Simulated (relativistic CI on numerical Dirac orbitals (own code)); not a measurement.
# Relativistic CI calculation, with input and output: Tm³⁺

- system: Tm³⁺.
- method: Dirac-Coulomb-Breit CI, KLI orbitals optimised for each configuration, model QED (radiative potential, 1s self-energy scaled to tabulated hydrogen-like ionisation energies), valence Slater integrals scaled by 0.9, multiplet model of core-to-valence dipole absorption in a parametric crystal field (relativistic CI on numerical Dirac orbitals, in-house)

**Input file**
```
atom Tm  Z=69  charge=3  electrons=66
nucleus A=169  rms_radius_fm=5.2256
hamiltonian dirac-coulomb  breit=on  qed=on  c_scale=1
orbitals kli  potential=per-configuration
slater_scale 0.9
correlation none
mixing on
configurations
  [Xe] 4f12
  [Ar] 3d9 4s2 4p6 4d10 4f13 5s2 5p6
end
absorption M4,5 T=300 lorentz=0.9 gauss=0.4
crystal_field C2v B20=-200 B22=-20 B40=330 B42=520 B44=620 B60=-20 B62=10 B64=240 B66=430
```

Hardware: 1 CPU thread, shared host.

The program writes its results to a structured record and prints no log; tables and figures of this report are taken from that record.

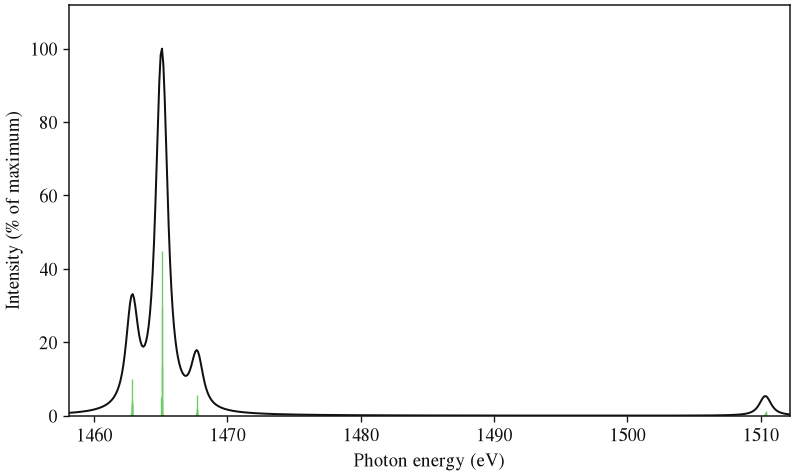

**Figure 1.** M₄,₅ X-ray absorption of Tm³⁺ (thulium, Z = 69), [Xe] 4f¹², in a field of C2v symmetry with B20 = −200, B22 = −20, B40 = 330, B42 = 520, B44 = 620, B60 = −20, B62 = 10, B64 = 240, B66 = 430 cm⁻¹ (Wybourne parameters). Sticks are the strongest transitions, on a scale of their own. Multiplet model: relativistic Dirac–Coulomb–Breit theory, one configuration a step, Slater integrals scaled by 0.9, 300 K, Voigt broadening (Lorentzian 0.9 eV, Gaussian 0.4 eV full widths), computed with a radial Dirac CI code. The main maxima lie at 1462.9 eV (33), 1465.1 eV (100) and 1467.7 eV (18), heights in % of the largest; the centroid is at 1466.6 eV. The lower edge holds 0.96 of the intensity (branching ratio, edges parted at 1488 eV), and the core spin-orbit splitting of the orbitals is 46.0 eV. The ground state has S = 1.00.

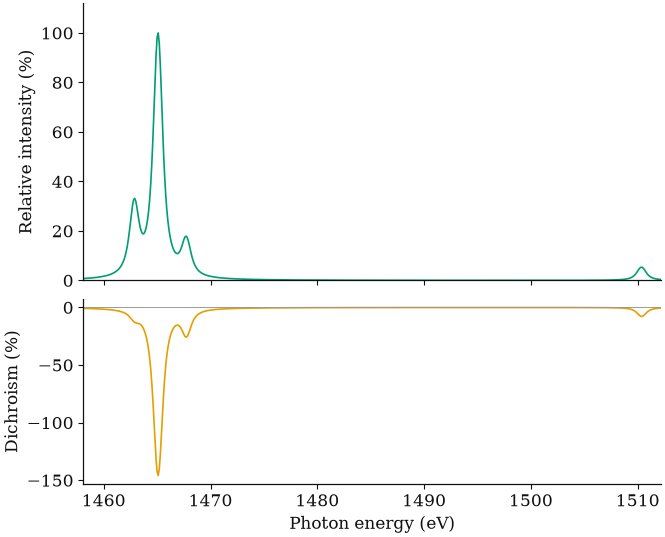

**Figure 2.** Dichroism is for the ground state at zero temperature, magnetised by a magnetic field of 10 T along z. The ground state has S = 1.00. The circular dichroism (Δm = −1 less Δm = +1) is largest at 1465.1 eV, −146 % of the isotropic maximum; its integrals over the lower and upper edge are −0.391 and −0.018 of the sum over the three polarisations. The magnetised ground state has ⟨Lz⟩ = −2.45 and ⟨Sz⟩ = −0.49.

**Results in brief**

- outcome: converged

**Notes**

Caveats: free-ion energies, so absolute edge positions are off by a few eV from solids.
